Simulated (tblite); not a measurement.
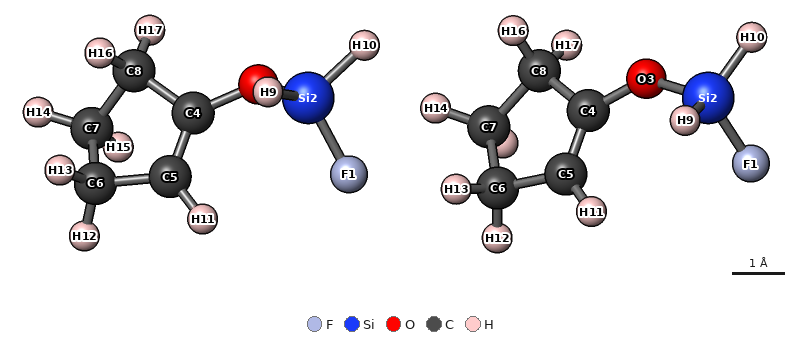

Two geometries of C5H9FOSi, drawn at one scale. One is the start of a relaxation, the other its converged end. The picture is a ball-and-stick view, seen at a tilt.

These are results of GFN2-xTB geometry optimisation, gas phase in tblite, not measurements. 

> Which one is relaxed?

The right one is the relaxed one. After 103 geometry steps the energy has fallen by 68.4 kJ/mol. The atom that moves furthest after the best rigid fit is H9 (0.66 Å). By element the largest moves are H 0.66 Å, O 0.51 Å, F 0.42 Å, C 0.24 Å, Si 0.06 Å. Near-neighbour distances that change, for instance: Si2–O3 1.709 → 1.611 Å, F1–Si2 1.676 → 1.609 Å, Si2–H10 1.488 → 1.445 Å, O3–C4 1.390 → 1.351 Å. Bond angles that change, for instance: H9–Si2–H10 106.1° → 119.7°, Si2–O3–C4 124.8° → 135.5°, O3–Si2–H10 110.9° → 101.0°. Among other motions, torsion angles change about O3–C4 by about 40°, C7–C8 by about 25°, C6–C7 by about 25°. The run took 1.2 s on 1 thread of Arm Neoverse N1, on a shared host.
